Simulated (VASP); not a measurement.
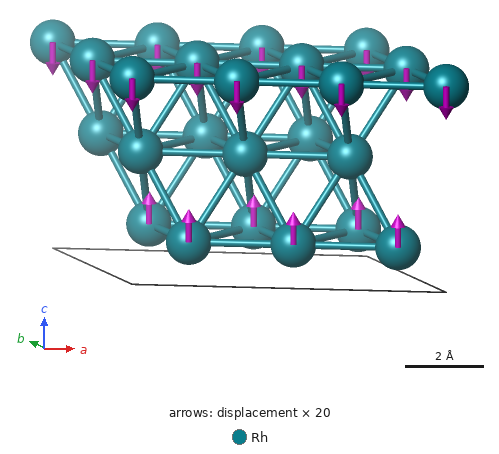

This is a relaxation of a slab of composition Rh. The starting structure is drawn; purple arrows show the displacements, magnified 20 times.

Style: ball-and-stick. Shown: the 3 × 2 repeat of the cell, outlined in the plane, without the vacuum, slightly off an axis.

The run lets the atoms move in a fixed cell.

Theory: Kohn-Sham DFT of a periodic cell, PBE, VASP PAW PBE potentials, recommended (VASP).

Input
```
SYSTEM = Rh
PREC = Accurate ; ENCUT = 240
EDIFF = 1E-6 ; ISMEAR = 1
SIGMA = 0.1 ; LREAL = .False.
LASPH = .True. ; NELM = 120
ALGO = Normal ; ISIF = 2
LWAVE = .False. ; LCHARG = .False.
LDIPOL = .True. ; IDIPOL = 3
DIPOL = 0.5 0.5 0.500 ; GGA = PE
IBRION = 2 ; NSW = 90
EDIFFG = -0.02
```

Run as
```bash
cat potpaw_PBE.64/Rh_pv/POTCAR > POTCAR
mpirun -np 1 vasp_std > vasp.out
```

What happened in the run?

Answer. The largest moves, 0.043 Å, are those of Rh atoms. The cell stays as it was. Among the contacts that change: Rh–Rh 2.698 → 2.663 Å. Over 2 geometry steps the energy falls by 16.8 meV per cell of the calculation. Largest force component: 0.37 eV/Å at the start, 0.0082 eV/Å at the end.

The PBE relaxation behind this (3 atoms in its input) took 44 s of wall time on one MPI rank of Intel Xeon 6975P-C (Granite Rapids). The host was shared with other jobs, which can slow a run.
